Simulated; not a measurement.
```sh
dft run in.yaml --threads 2 --pin off --events-out ev --progress --plain --max-ram 4352MiB
```

```yaml
crystal:
  periodic: [false, false, false]
  atoms:
    - {symbol: C, position_ang: [-0.226662, 0.278447, -0.383857]}
    - {symbol: C, position_ang: [0.316297, -0.388582, 0.535609]}
    - {symbol: F, position_ang: [0.835550, -1.026564, 1.415100]}
    - {symbol: H, position_ang: [-0.493203, -0.208750, -1.329158]}
    - {symbol: H, position_ang: [-0.431982, 1.345448, -0.237683]}
basis:
  gaussian: {orbitals: def2-TZVPP}
total_charge: 1
hamiltonian: {xc: {name: wB97M-V}}
```

Work out the structure from the coordinates.

Formula C₂H₂F⁺. SMILES: `C=[C+]F`. Among its groups: C–F bond. The point group is C2v. All atoms lie on one plane. Coordination: 1 C trigonal planar; 1 C linear.

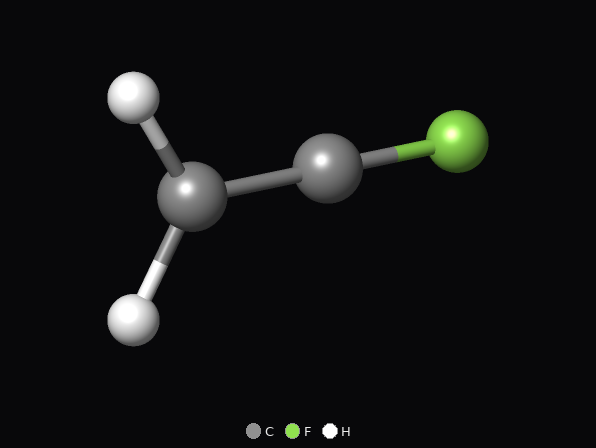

Run time: the wB97M-V/def2-TZVPP run behind this (5 atoms in its input) took 2.7 s on 2 threads of Arm Neoverse V1. The host was shared, and the program was a development build.
